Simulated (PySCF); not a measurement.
# [CH3]− (methane, ion(1-)) at CCSDT/SBKJC (core potential)

Aim: the vertical ionisation energy of [CH3]− (methane, ion(1-)) at CCSDT/SBKJC (core potential), from 2 runs. Input form: a Python script.

Program for the calculation: PySCF 2.14.0.

### 1 The system as given

[CH3]− has 4 atoms, charge -1, and is taken as a singlet. SMILES: `[CH3-]`. The coordinates come from a GFN2-xTB relaxation.

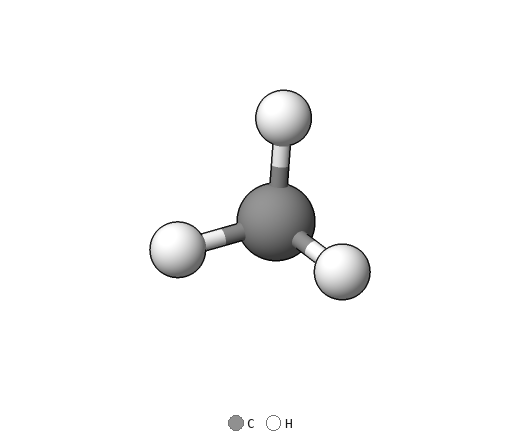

Viewed from a chosen angle; carbon grey, hydrogen white.

### 2 A single-point energy at CCSDT/SBKJC (core potential)

Contents of run.py:

```python
from pyscf import gto, cc

mol = gto.Mole()
mol.atom = 'C -0.165700 -0.175660 0.295830; H 0.142150 0.916260 0.459990; H -0.786170 -0.102480 -0.665750; H 0.809720 -0.638120 -0.090080'
mol.verbose = 3
mol.max_memory = 1860
mol.ecp = {'C': 'sbkjc'}
mol.charge = -1
mol.basis = 'sbkjc'
mol.build()

hf = mol.RHF()
hf.conv_tol = 1e-10
hf.kernel()
if not hf.converged:
    hf = hf.newton().run(hf.mo_coeff, hf.mo_occ)

mycc = cc.CCSDT(hf)
mycc.kernel()
e_tot = mycc.e_tot
print('Final energy', e_tot)
```

Run with:

```
$ OMP_NUM_THREADS=1 python run.py
```

The log of the run:

```text
converged SCF energy = -7.0800658901016
_make_eris_incore_RCCSDT

WARN: A large `blksize` is being used, which may cause large memory consumption
      for storing contraction intermediates. If memory is sufficient, consider using
      `pyscf.cc.rccsdt_highm.RCCSDT` instead.

WARN: A large `blksize_oovv` is being used, which may cause large memory consumption
      for storing contraction intermediates. If memory is sufficient, consider using
      `pyscf.cc.rccsdt_highm.RCCSDT` instead.

WARN: A large `blksize_oooo` is being used, which may cause large memory consumption
      for storing contraction intermediates. If memory is sufficient, consider using
      `pyscf.cc.rccsdt_highm.RCCSDT` instead.

RCCSDT converged
E(RCCSDT) = -7.192040968798745   E_corr = -0.1119750786971476
E_corr(same-spin) = -0.0139156919104852
E_corr(oppo-spin) = -0.0980593867866624
Final energy -7.192040968798745
```

Run time: 1.1 s. Hardware: 1 thread of Arm Neoverse V1, shared host; peak memory 0.12 GiB.

### 3 Doublet neutral CH3 at the same level

Contents of start.xyz:

```xyz
4
CH3
C     -0.165700    -0.175660     0.295830
H      0.142150     0.916260     0.459990
H     -0.786170    -0.102480    -0.665750
H      0.809720    -0.638120    -0.090080
```

Contents of run.py:

```python
from pyscf import gto, scf, cc

system = gto.M(
    atom='start.xyz',
    ecp={'C': 'sbkjc'},
    basis='sbkjc',
    max_memory=1860,
    charge=0,
    verbose=3,
    spin=1,
)

mf = scf.UHF(system)
mf.conv_tol = 1e-10
mf.kernel()
if not mf.converged:
    mf = mf.newton().run(mf.mo_coeff, mf.mo_occ)

mycc = cc.CCSDT(mf)
mycc.kernel()
e_tot = mycc.e_tot
print(f'total energy: {e_tot:.8f} hartree')
```

Run with:

```
$ OMP_NUM_THREADS=1 python run.py
```

The log of the run:

```text
converged SCF energy = -7.12685405867726  <S^2> = 0.76025911  2S+1 = 2.0102329
_make_eris_incore_UCCSDT

WARN: A large `blksize_v_aaa` is being used, which may cause large memory consumption
      for storing contraction intermediates. If memory is sufficient, consider using
      `pyscf.cc.uccsdt_highm.UCCSDT` instead.

WARN: A large `blksize_v_aab` is being used, which may cause large memory consumption
      for storing contraction intermediates. If memory is sufficient, consider using
      `pyscf.cc.uccsdt_highm.UCCSDT` instead.

UCCSDT converged
E(UCCSDT) = -7.21918760061796   E_corr = -0.09233354194070252
E_corr(same-spin) = -0.00995177714063862
E_corr(oppo-spin) = -0.0823817648000639
total energy: -7.21918760 hartree
```

It took 1.6 s on 1 thread of Arm Neoverse V1, shared host; peak memory 0.12 GiB.

### 4 What came out

At CCSDT/SBKJC (core potential):

```
                                                                       quantity        value
                                                   singlet [CH3]−: total energy  -7.19204 Eh
                            singlet [CH3]−: HOMO energy (Hartree–Fock orbitals)     -0.20 eV
                            singlet [CH3]−: LUMO energy (Hartree–Fock orbitals)     15.54 eV
                          singlet [CH3]−: HOMO–LUMO gap (Hartree–Fock orbitals)     15.75 eV
                                             singlet [CH3]−: correlation energy   -112.0 mEh
                                                  singlet [CH3]−: T1 diagnostic        0.005
                                              doublet neutral CH3: total energy  -7.21919 Eh
                      doublet neutral CH3: dipole moment (Hartree–Fock density)       0.92 D
doublet neutral CH3: HOMO energy (Hartree–Fock orbitals) (highest over α and β)    -12.21 eV
 doublet neutral CH3: LUMO energy (Hartree–Fock orbitals) (lowest over α and β)      2.37 eV
                                        doublet neutral CH3: correlation energy    -92.3 mEh
                                                      doublet neutral CH3: ⟨S²⟩        0.760
                                             doublet neutral CH3: T1 diagnostic        0.007
                            vertical ionisation energy (to the doublet neutral)    -0.739 eV
```

**Reading.** The species is unbound against losing an electron at this level, by 0.74 eV (−17.0 kcal/mol); missing correlation or diffuse functions can give that sign where the real anion is bound. Mulliken charges (singlet [CH3]−) of the mean-field density run from -0.92 on C1 to -0.03 on H2.
